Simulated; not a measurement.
# Which axis? Three views of TiC

TiC (space group P6₃/mmc, No. 194); a = 3.615 Å and c = 4.288 Å. This is the relaxed structure, by PBE.

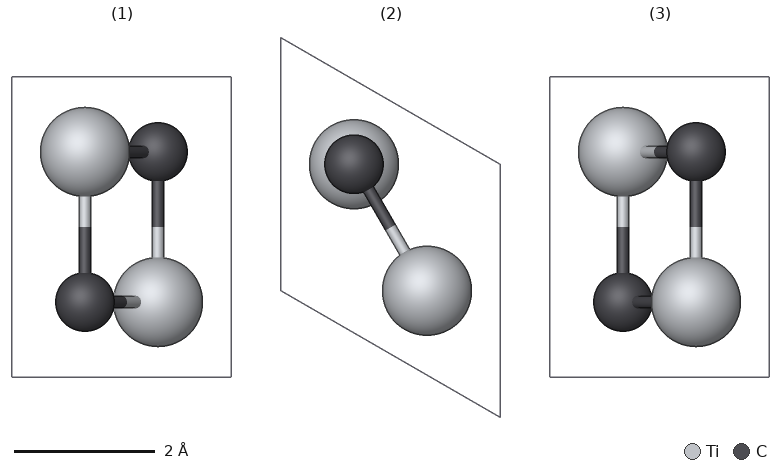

**Which panel looks down c?** Panel (2). Down c the outline of a hexagonal cell is a rhombus with angles of 60° and 120°, 3.61 Å on a side. The other two show rectangles of 3.13 by 4.29 Å, since a and b make an angle of 120° and so one of them is seen foreshortened.

Atoms that lie behind one another merge in such a view: the 4 balls drawn show at 4 places down a, 4 places down b and 2 places down c.

This arrangement was built for the calculation; it isn't taken from a measured crystal.
